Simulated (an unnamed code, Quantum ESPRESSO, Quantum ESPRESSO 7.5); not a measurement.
# Band edges of 1T-ZnF2, 1 layer under strain

How do the band edges of 1T-ZnF2, 1 layer move against the vacuum when the sheet is stretched?

Calculated with Quantum ESPRESSO 7.5; plane-wave DFT, PBE, GBRV ultrasoft pseudopotentials (geometry by the unnamed code with PAW datasets; geometry under PBE).

## 1. The starting structure

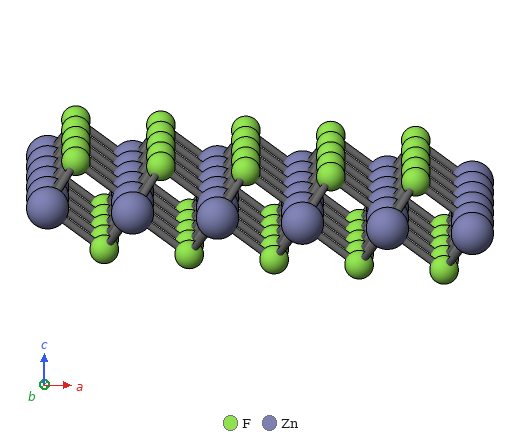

The starting structure, seen nearly edge on (fluorine green, zinc blue). 5×5×1 cells are drawn. Some periodic images of atoms are drawn too.

The cell holds 3 atoms: 2 F and 1 Zn. Cell: a = 2.439 Å, b = 2.439 Å, c = 17.075 Å, α = 90.0°, β = 90.0°, γ = 120.0°. It derives from ZnF2. Vacuum lies along c.

This sheet is a model structure: its symmetry is held, and its stability is not tested here.

## 2. Geometry from the unnamed code

The geometry comes first, from a plane-wave PAW code, so that the later runs on this slab share one structure.

input.yaml

```yaml
crystal:
  lattice:
    - [2.438894, 0.0, 0.0]
    - [-1.219447, 2.1121441611, 0.0]
    - [0.0, 0.0, 17.0748651544]
  atoms:
    - { symbol: F, position: [0.6666666667, 0.3333333333, 0.4392421218] }
    - { symbol: Zn, position: [0.0, 0.0, 0.5] }
    - { symbol: F, position: [0.3333333333, 0.6666666667, 0.5607578782] }
kpoints:
  mp_grid: { grid: [12, 12, 1] }
hamiltonian:
  xc: pbe
scf:
  occupations: { method: fermi_dirac, width: 0.05 }
  convergence: { dr2_threshold: 1.0e-08 }
efield:
  axis: 3
  dipole_correction: true
  ramp_position: 0.97
  ramp_width: 0.04
relax:
  f_tol: 0.01
  cell: { fix: [c, alpha, beta] }
output:
  write_potential: true
  write_density: true
  volumetric_format: npy
```

Launch:

```console
dft run input.yaml --threads 2 --pin off --max-ram 4096MiB --backend cpu --events-out ev --progress --plain --runs-dir out
```

Numbers of over 12 decimals in the logs are rounded to 6 here.

Output:

```text
Warning: relax.cell: scf.convergence.dr2_threshold = 1e-8 eV is looser than the 3e-10 eV advised for a relaxation that steers and ends on the stress (1e-10 eV for each atom of the cell: 3). What an SCF threshold leaves in a stress goes as its square root, and in the free energy as the threshold itself, and one threshold admits the most on a small cell: [figures from the program's tests cut] Set scf.convergence.dr2_threshold to 3e-10 eV or tighter. The threshold is an SCF's pass mark: one that does not reach it within its budget of iterations ends unconverged, or closes short of it on a stop that the run arms, and scf.convergence.dr2_threshold's page says what that costs each kind of run
Engine: dft, aarch64-unknown-linux-gnu
Pseudopotentials: kind: paw
Pseudopotential: F, paw, valence charge 7, recommended cutoff 420 eV (normal), F.paw
Pseudopotential: Zn, paw, valence charge 12, recommended cutoff 420 eV (normal), Zn.paw
Functional definition: PBE
  parameter kappa = 0.804
  parameter beta = 0.066725
  exchange = pbe_x(kappa = kappa, mu = beta*pi^2/3)
  correlation = pbe_c(beta = beta)
Crystal: 3 atoms, lattice volume = 87.958 Å³
Basis set: ecut = 420 eV, 1659 PW (Γ), exchange–correlation on 36×36×240 points (8 copies of the dense FFT grid, shifted against one another)
Bands: 17, of which v1, the nominal top of the filled ones, is band 13 counted from 1 (12 counted from 0)
Symmetry: 6 space group operations
k-points: 19 of 144 (time reversal used)
Non-local potential: F, projectors of the file, l = 0: 2, l = 1: 2, l = 2: 1
Non-local potential: Zn, projectors of the file, l = 0: 2, l = 1: 2, l = 2: 3, l = 3: 1
PAW form: soft (Blöchl's): semilocal exchange-correlation on the pseudo side does not see the compensation charge
PAW one-centre angular grid: F, 110 points (default); XC on 64 Gauss nodes
PAW one-centre angular grid: Zn, 590 points (default); XC on 64 Gauss nodes
Initial density: superposition of atomic densities (neutral atoms: chi_scale 0, normalization atom), corrected by the library's trained network
Initial wavefunctions: pseudopotential atomic-orbital guess
Functional: x = pbe(κ = 0.804, μ = 0.219515), c = pbe(β = 0.066725)
SCF iter   1: F=—  HF=-4931.090944 eV  |F-HF|=—  |Δ(HF+E_count)|=         —  Δρ=3.04e-3  dr2=2.30e-2  ethr=1.77e-3  p=0.000 e·Å  D=2.87e-4 V/Å  ΔV_dip=-0.00 eV  dr2_dipole=1.09e-7  V_vac-E_F(+/−)=3.60/3.61 eV  ⟨swp⟩=8.7  Hψ=2292  notcnv=0
efield: sawtooth ramp at fractional position 0.9700 (set: `efield.ramp_position`, or a place that a band, a saddle search or an elastic batch's reference lends), width 0.0400; the density the first Hamiltonian is built on has a dipole p = 0.000 e·Å; the dipole correction subtracts the counter field D = 2.87e-4 V/Å, which shifts the + side's vacuum level by -0.00 eV against the − side's; the planar-averaged density in the ramp window peaks in size at 2.0e-5 e/Å³
preconditioner: auto → none  [insulator: Δε(μ)=5.880 eV  Ē_g=18.731 eV  σ=0.050 eV  W_gap=1.00  n_scr=12 (ndim 8)  ℏωp=20.2 eV  f_vac=0.730  D(μ)=0.00/eV (n_scr^D=0)  ε∞_Penn≈2.2]
SCF iter   2: F=—  HF=-4931.082236 eV  |F-HF|=—  |Δ(HF+E_count)|=   8.71e-3  Δρ=1.69e-3  dr2=2.11e-3  ethr=8.84e-5  p=-0.000 e·Å  D=-4.73e-5 V/Å  ΔV_dip=0.00 eV  dr2_dipole=4.25e-8  V_vac-E_F(+/−)=4.12/4.12 eV  ⟨swp⟩=3.2  Hψ=835  notcnv=0
SCF iter   3: F=—  HF=-4931.082256 eV  |F-HF|=—  |Δ(HF+E_count)|=   1.99e-5  Δρ=5.10e-4  dr2=3.55e-4  ethr=8.13e-6  p=0.000 e·Å  D=1.60e-4 V/Å  ΔV_dip=-0.00 eV  dr2_dipole=3.93e-8  V_vac-E_F(+/−)=4.23/4.24 eV  ⟨swp⟩=3.5  Hψ=784  notcnv=0
SCF iter   4: F=—  HF=-4931.082603 eV  |F-HF|=—  |Δ(HF+E_count)|=   3.47e-4  Δρ=4.22e-4  dr2=9.41e-5  ethr=1.37e-6  p=-0.000 e·Å  D=-6.31e-5 V/Å  ΔV_dip=0.00 eV  dr2_dipole=2.03e-8  V_vac-E_F(+/−)=4.35/4.35 eV  ⟨swp⟩=3.4  Hψ=799  notcnv=0
SCF iter   5: F=—  HF=-4931.082871 eV  |F-HF|=—  |Δ(HF+E_count)|=   2.68e-4  Δρ=2.59e-5  dr2=2.63e-7  ethr=3.62e-7  p=0.000 e·Å  D=4.70e-5 V/Å  ΔV_dip=-0.00 eV  dr2_dipole=4.05e-9  V_vac-E_F(+/−)=4.42/4.42 eV  ⟨swp⟩=3.8  Hψ=822  notcnv=0
SCF iter   6: F=—  HF=-4931.082870 eV  |F-HF|=—  |Δ(HF+E_count)|=   7.90e-7  Δρ=9.93e-6  dr2=7.64e-8  ethr=1.01e-9  p=-0.000 e·Å  D=-2.61e-5 V/Å  ΔV_dip=0.00 eV  dr2_dipole=3.47e-9  V_vac-E_F(+/−)=4.42/4.42 eV  ⟨swp⟩=3.3  Hψ=786  notcnv=0
SCF iter   7: F=—  HF=-4931.082870 eV  |F-HF|=—  |Δ(HF+E_count)|=   4.44e-7  Δρ=5.81e-6  dr2=3.14e-8  ethr=2.94e-10  p=0.000 e·Å  D=4.16e-5 V/Å  ΔV_dip=-0.00 eV  dr2_dipole=3.29e-9  V_vac-E_F(+/−)=4.42/4.42 eV  ⟨swp⟩=3.5  Hψ=755  notcnv=0
SCF iter   8: F=-4931.082871 eV  HF=-4931.082871 eV  |F-HF|=1.09e-8  |Δ(HF+E_count)|=   4.06e-8  Δρ=1.63e-6  dr2=1.12e-9  ethr=3.85e-11  p=0.000 e·Å  D=5.18e-6 V/Å  ΔV_dip=-0.00 eV  dr2_dipole=3.70e-11  V_vac-E_F(+/−)=4.42/4.42 eV  ⟨swp⟩=8.8  Hψ=2743  notcnv=0
SCF 1 converged in 8 iterations: F = -4931.082871 eV  dr2 = 1.12e-9
  greatest PAW one-centre occupation: 1.000 electrons in one spin orbital (limit 2), on the Zn atom at site 1 (counted from 0), in its partial waves of l = 2
relax step   1: F+E_penalty+E_count = -4931.08287052 eV  Δ(F+E_penalty+E_count) = +0.000e0 eV  max|allowed force component| = 8.919e0 eV/Å  Δτ_max = 0.0000 Å  P = +44.575 GPa  Ω = 87.958 Å³  fix = [c, alpha, beta]  reactions: c +33.724 GPa  (8 SCF iters, accepted)
Crystal: 3 atoms, lattice volume = 96.772 Å³
Basis set: ecut = 420 eV, 1935 PW (Γ), exchange–correlation on 36×36×240 points (8 copies of the dense FFT grid, shifted against one another)
Initial density: handed on by an earlier stage of this run
Initial wavefunctions: those handed on with the density
iter 1 solved again at ethr=6.12e-4 eV; its pass at ethr=3.10e-3 eV (dr2=1.59e-1 eV) is discarded
SCF iter   1: F=—  HF=-4933.947845 eV  |F-HF|=—  |Δ(HF+E_count)|=         —  Δρ=1.69e-2  dr2=1.58e-1  ethr=6.12e-4  p=0.000 e·Å  D=5.39e-6 V/Å  ΔV_dip=-0.00 eV  dr2_dipole=6.39e-11  V_vac-E_F(+/−)=4.79/4.79 eV  ⟨swp⟩=1.0  Hψ=2528  notcnv=0
efield: sawtooth ramp at fractional position 0.9700 (set: `efield.ramp_position`, or a place that a band, a saddle search or an elastic batch's reference lends), width 0.0400; the density the first Hamiltonian is built on has a dipole p = 0.000 e·Å; the dipole correction subtracts the counter field D = 5.39e-6 V/Å, which shifts the + side's vacuum level by -0.00 eV against the − side's; the planar-averaged density in the ramp window peaks in size at 8.5e-6 e/Å³
[...]
relax step  16: F+E_penalty+E_count = -4936.89279544 eV  Δ(F+E_penalty+E_count) = -1.101e-2 eV  max|allowed force component| = 7.367e-4 eV/Å  Δτ_max = 0.0000 Å  P = +0.038 GPa  Ω = 148.802 Å³  fix = [c, alpha, beta]  reactions: c -0.002 GPa  stress off target by 5.79e-2 GPa on what of the cell is left free  SCF on the basis re-selected at this cell (its energy is not comparable with the rows above)  (7 SCF iters)
relax step  17: F+E_penalty+E_count = -4936.89239663 eV  Δ(F+E_penalty+E_count) = +3.988e-4 eV  max|allowed force component| = 1.236e-4 eV/Å  Δτ_max = 0.0021 Å  P = +0.001 GPa  Ω = 149.167 Å³  energy of the carried Pulay correction = -4.688e-4 eV  fix = [c, alpha, beta]  reactions: c -0.000 GPa  (5 SCF iters, accepted)
iter 1 solved again at ethr=9.69e-7 eV; its pass at ethr=3.10e-3 eV (dr2=2.52e-4 eV) is discarded
SCF iter   1: F=—  HF=-4936.892107 eV  |F-HF|=—  |Δ(HF+E_count)|=         —  Δρ=6.83e-5  dr2=1.92e-7  ethr=9.69e-7  p=0.000 e·Å  D=5.34e-6 V/Å  ΔV_dip=-0.00 eV  dr2_dipole=6.57e-12  V_vac-E_F(+/−)=6.71/6.71 eV  ⟨swp⟩=3.1  Hψ=2893  notcnv=0
efield: sawtooth ramp at fractional position 0.9700 (set: `efield.ramp_position`, or a place that a band, a saddle search or an elastic batch's reference lends), width 0.0400; the density the first Hamiltonian is built on has a dipole p = 0.000 e·Å; the dipole correction subtracts the counter field D = 5.34e-6 V/Å, which shifts the + side's vacuum level by -0.00 eV against the − side's; the planar-averaged density in the ramp window peaks in size at 6.0e-6 e/Å³
eigensolver tolerance schedule: the retry pair's looser diagonalisation over-reported the residual by 1307.81 of it (diagonalisation noise at 0.69 of the residual, at the tolerance the schedule requests for it); recorded, not acted on — ethr = c·dr2/N_el stays at c = 1.0e-1
preconditioner: auto → none  [insulator: Δε(μ)=4.542 eV  Ē_g=15.171 eV  σ=0.050 eV  W_gap=1.00  n_scr=10 (ndim 8)  ℏωp=15.5 eV  f_vac=0.742  D(μ)=0.00/eV (n_scr^D=0)  ε∞_Penn≈2.0]
SCF iter   2: F=—  HF=-4936.892578 eV  |F-HF|=—  |Δ(HF+E_count)|=   4.70e-4  Δρ=3.43e-5  dr2=7.34e-8  ethr=7.40e-10  p=0.000 e·Å  D=7.33e-6 V/Å  ΔV_dip=-0.00 eV  dr2_dipole=6.08e-12  V_vac-E_F(+/−)=6.71/6.71 eV  ⟨swp⟩=3.0  Hψ=813  notcnv=0
SCF iter   3: F=—  HF=-4936.892799 eV  |F-HF|=—  |Δ(HF+E_count)|=   2.21e-4  Δρ=1.38e-5  dr2=1.45e-8  ethr=2.82e-10  p=0.000 e·Å  D=5.02e-6 V/Å  ΔV_dip=-0.00 eV  dr2_dipole=9.40e-12  V_vac-E_F(+/−)=6.71/6.71 eV  ⟨swp⟩=2.7  Hψ=599  notcnv=0
iter 4 met the thresholds in force, and the SCF goes on: an eigenvalue changes by 4.39 meV, over its tolerance of 3.16 meV (output.eigenvalues, Limitations)
SCF iter   4: F=-4936.892882 eV  HF=-4936.892881 eV  |F-HF|=9.99e-7  |Δ(HF+E_count)|=   8.26e-5  Δρ=8.08e-7  dr2=3.48e-10  ethr=3.85e-11  p=0.000 e·Å  D=7.03e-6 V/Å  ΔV_dip=-0.00 eV  dr2_dipole=4.03e-12  V_vac-E_F(+/−)=6.71/6.71 eV  ⟨swp⟩=14.9  Hψ=2978  notcnv=0
iter 5 met the thresholds in force, and the SCF goes on: an eigenvalue changes by 6.20 meV, over its tolerance of 3.16 meV (output.eigenvalues, Limitations)
SCF iter   5: F=-4936.892882 eV  HF=-4936.892882 eV  |F-HF|=3.40e-7  |Δ(HF+E_count)|=   6.59e-7  Δρ=4.21e-7  dr2=1.45e-10  ethr=1.34e-12  p=0.000 e·Å  D=5.33e-6 V/Å  ΔV_dip=-0.00 eV  dr2_dipole=5.26e-12  V_vac-E_F(+/−)=6.71/6.71 eV  ⟨swp⟩=7.4  Hψ=2340  notcnv=0
Mixer restart at iter 5: flushing history
SCF iter   6: F=-4936.892882 eV  HF=-4936.892882 eV  |F-HF|=9.46e-10  |Δ(HF+E_count)|=   3.41e-7  Δρ=8.71e-7  dr2=9.41e-10  ethr=1.00e-12  p=0.000 e·Å  D=8.90e-6 V/Å  ΔV_dip=-0.00 eV  dr2_dipole=4.40e-11  V_vac-E_F(+/−)=6.71/6.71 eV  ⟨swp⟩=7.4  Hψ=2307  notcnv=0
SCF 18 converged in 6 iterations: F = -4936.892882 eV  dr2 = 9.41e-10
relax step  18: F+E_penalty+E_count = -4936.89288208 eV  Δ(F+E_penalty+E_count) = -4.855e-4 eV  max|allowed force component| = 2.180e-4 eV/Å  Δτ_max = 0.0000 Å  P = +0.002 GPa  Ω = 149.167 Å³  fix = [c, alpha, beta]  reactions: c -0.001 GPa  stress off target by 4.26e-3 GPa on what of the cell is left free  SCF on the basis re-selected at this cell (its energy is not comparable with the rows above)  (6 SCF iters)
basis re-selected at this cell: Δ(F+E_penalty+E_count) = -4.855e-4 eV, ΔP = +0.001 GPa vs the last step (what re-selecting the basis moved, of the pressure what is left beyond the Pulay correction that the steps carried, after the strain that the cell walked since its last selection, with what the two solves' SCF thresholds leave and, on support functions, any second-order correction that the steps lacked; it is no m [...]
WARN: The output density's exchange-correlation potential varies sharply where the density is thin. Do not read a vacuum level from v_tot or v_xc, or from such a field of the output density. On a cell that repeats whose density bears no net charge and no dipole along the vacuum's axis use v_es (v_loc + v_h of the components); under efield.dipole_correction with no amplitude use v_es + v_field, which holds any externa [...]
SCF converged after 6 iterations
an eigenvalue changed by more than its tolerance at an iteration that met the thresholds in force, so the SCF went on 2 times, its first undamped step at iteration 5: the last check found none over its tolerance
Free energy (F): -4936.892882 eV
Harris-Foulkes:  -4936.892882 eV  (|F-HF|=9.46e-10)
Internal energy: -4936.892882 eV  (E = F + TS)
E sigma→0 (E₀):  -4936.892882 eV
Fermi energy:    -3.843086 eV
Dipole field:    D = -0.000001 V/Å  (p = -0.000001 e·Å, saw-weighted, corrected)
Work function:   Φ+ = 6.7061 eV   Φ− = 6.7060 eV
Levels:          The Fermi level and band energies are counted from a zero that moves with the ramp; work functions are not
--- Per-component energies (eV) ---
  E_band       = -295.859962
  E_kinetic    = 542.284947
  E_local      = -16531.761014  (includes V_loc(G=0)·N_el)
  E_nonlocal   = 771.074062
  E_hartree    = 7860.124298
  E_xc         = -293.967309
  E_vxc        = -252.975768  (∫ρ·V_xc dr)
  E_paw        = -2238.090044  (= ΣΔE_a)
  E_vpaw       = -544.734786  (= ΣTr[D̂ρ^β])
  E_aug_tail   = 0.003720  (compensation charges beyond the density's cutoff)
  E_efield     = 0.000000  (sawtooth field / dipole correction)
  E_vefield    = 0.000006  (∫n·V_field dr)
  E_ewald      = 4953.438458
  E_smearing   = -0.000000  (= −TS)
  E_closure    = 0.000000  (closes the sum)
  Σ components = -4936.892882   (vs F -4936.892882, Δ=0.00e0)
--- Forces (eV/Å), atoms counted from 1 ---
  atom   1  F      0.00000000     0.00000000     0.00021429
  atom   2  Zn     0.00000000     0.00000000    -0.00004133
  atom   3  F      0.00000000     0.00000000    -0.00018416
  max |Σ_I F_I| component: 1.12e-5 eV/Å
--- Stress (GPa, compression-positive) ---
        0.004255       0.000000       0.000000
        0.000000       0.004255      -0.000000
        0.000000      -0.000000      -0.001167
  P = ⅓ Tr σ = 0.0024 GPa (0.024 kbar)
--- Band table (eV; the first three rows and the last of 19) ---
  k-point 0: bands = [... 9 lower, -7.6463, -7.3485, -6.1914, -6.1914, -1.6494, 1.6266, 2.6905, 3.4566]
  k-point 1: bands = [... 9 lower, -7.5823, -7.3003, -6.3058, -6.2098, -1.4068, 1.7960, 2.8206, 3.6148]
  k-point 2: bands = [... 9 lower, -7.6097, -7.1975, -6.5814, -6.2461, -0.7617, 2.2644, 3.2073, 4.0747]
  k-point 18: bands = [... 9 lower, -8.0827, -8.0827, -6.5080, -6.5080, 2.7084, 6.2369, 6.2370, 6.2397]
--- Relaxed structure (14 steps of the walk, 14 accepted, 4 SCFs on fresh bases) ---
  F+E_penalty+E_count = -4936.89288208 eV   max|allowed force component| = 2.180e-4 eV/Å   (the final SCF, on the basis selected at the relaxed cell)
  cell:  # Å, volume = 149.1666 Å³
    - [3.176083, 2.7281473948117442e-17, 0]
    - [-1.588042, 2.750569, 0]
    - [0, 0, 17.0748651544]
  atoms:
    - { symbol: F, position: [0.666667, 0.333333, 0.442689] }
    - { symbol: Zn, position: [0, 0, 0.500000] }
    - { symbol: F, position: [0.333333, 0.666667, 0.557311] }
```

It took 36 s on 2 threads of Arm Neoverse V2, shared host; peak memory 0.38 GiB; 71 s of CPU time.

Step by step:

| step | energy less that of the first step (eV) | largest force component (eV/Å) | pressure (GPa) | volume (Å³) |
| --- | --- | --- | --- | --- |
| 1 | 0.0000 | 8.9191 | 44.57 | 87.96 |
| 2 | -2.8021 | 4.5846 | 24.08 | 96.77 |
| 3 | -4.2714 | 1.7199 | 10.56 | 105.97 |
| 4 | -4.7766 | 0.3503 | 2.33 | 115.61 |
| 5 | -4.8176 | 0.0126 | -0.62 | 120.13 |
| 6 | -4.8177 | 0.0081 | -0.59 | 120.04 |
| 7* | -5.3180 | 0.1113 | 4.28 | 120.04 |
| 8 | -5.5951 | 0.0231 | 2.21 | 130.54 |
| 9 | -5.6804 | 0.0029 | 0.20 | 141.02 |
| 10 | -5.6770 | 0.0009 | -0.11 | 142.64 |
| 11* | -5.7889 | 0.0090 | 0.72 | 142.64 |
| 12 | -5.8002 | 0.0011 | 0.27 | 146.36 |
| 13 | -5.7979 | 0.0554 | 0.08 | 149.11 |
| 14 | -5.7988 | 0.0113 | -0.02 | 148.86 |
| 15 | -5.7989 | 0.0009 | 0.01 | 148.80 |
| 16* | -5.8099 | 0.0007 | 0.04 | 148.80 |
| 17 | -5.8095 | 0.0001 | 0.00 | 149.17 |
| 18* | -5.8100 | 0.0002 | 0.00 | 149.17 |

Relaxation steps marked * repeat the geometry before them on a plane-wave basis chosen anew for their cell, so energy and pressure can jump there.

Forces are held to the 6 operations that the run works with; a distortion that breaks them can't arise in this run.

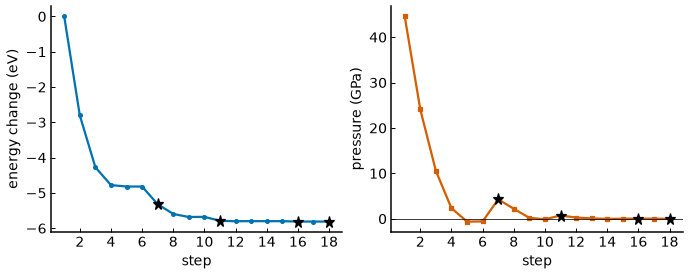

Energy and pressure along the relaxation. Stars mark steps on a basis chosen anew.

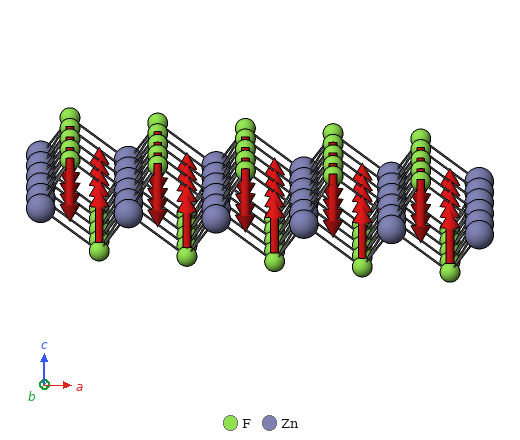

Displacements in the relaxation, exaggerated, measured against the changing cell; the longest in the cell stands for 0.06 Å. 5×5×1 cells are drawn. Some periodic images of atoms are drawn too.

| cell as run | before | after | change |
| --- | --- | --- | --- |
| a (Å) | 2.439 | 3.176 | +30.2 % |
| b (Å) | 2.439 | 3.176 | +30.2 % |

The atoms that moved most (Å, along periodic axes as changes of fractional coordinates times the final cell, across vacuum about the mean position):

| atom | dx | dy | dz | length |
| --- | --- | --- | --- | --- |
| F1 | 0.000 | 0.000 | 0.059 | 0.059 |
| F3 | 0.000 | 0.000 | -0.059 | 0.059 |

Final coordinates:

```cif
data_structure
_symmetry_space_group_name_H-M 'P 1'
_symmetry_Int_Tables_number 1
_cell_length_a 3.1761
_cell_length_b 3.1761
_cell_length_c 17.0749
_cell_angle_alpha 90.000
_cell_angle_beta 90.000
_cell_angle_gamma 120.000
_cell_volume 149.17
loop_
_atom_site_label
_atom_site_type_symbol
_atom_site_fract_x
_atom_site_fract_y
_atom_site_fract_z
_atom_site_occupancy
F1 F 0.66667 0.33333 0.44269 1
Zn2 Zn 0.00000 0.00000 0.50000 1
F3 F 0.33333 0.66667 0.55731 1
```

This step gave:

- free energy: -4936.8929 eV
- Fermi energy: -3.843 eV
- gap by band count: 4.542 eV
- symmetry operations: 6
- dipole along the normal: -1.18e-6 e·Å
- vacuum level at the upper face over a Fermi level inside the gap: 6.706 eV
- vacuum level at the lower face over a Fermi level inside the gap: 6.706 eV

(Part 1 of 2 ends here.)

[Logs are printed without paths, hosts, clocks, repeated set-up lines and the standing remarks that a program may print on its own settings, such as how far it seeks lower states.]

[Hosts, paths, dates, database ids (printed as entryN), source tags and the programs' standing remarks are cut or masked in the printed files.]

[Maps of the electrostatic potential energy from the unnamed code leave out the sawtooth potential of an applied field or a dipole correction, so their vacuum need not be flat; planar profiles and work functions include it.]
